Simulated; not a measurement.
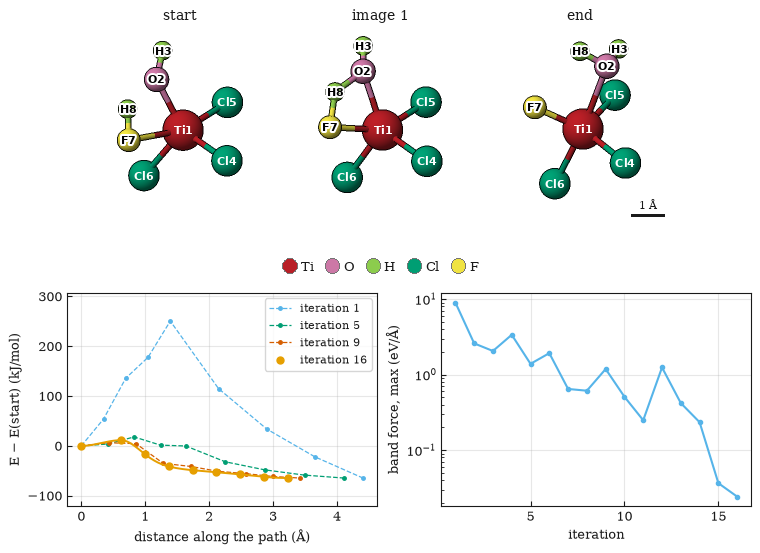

A nudged-elastic-band calculation for TiH2OCl3F. Images are numbered from 0 (start) to 8 (end). The plot follows the band through its iterations. A ball-and-stick model, seen from a free direction.

The calculation used an electronic-structure code, RKS PBE-D4/def2-SVP. Settings: 7 movable images; climbing image; force threshold 0.03 eV/Å; iteration limit 60; starting path through a guess of the saddle point.

### Did the band converge, and can the barrier be trusted?

The result is final at these settings. The band converged in 16 iterations. The largest component of the band force went from 9 to 0.024 eV/Å. The climbing image converged on the top of the path. Its vibrational analysis gives one imaginary mode (511i cm⁻¹), as a transition state must have. The first iteration put the highest image at 250.6 kJ/mol. The highest point, image 1, lies 11.6 kJ/mol above the start and 76.1 kJ/mol above the end; the end is at −64.5 kJ/mol relative to the start.

The run took 3.7 min on 4 threads of Arm Neoverse V1 (shared host), peak memory 0.22 GiB.
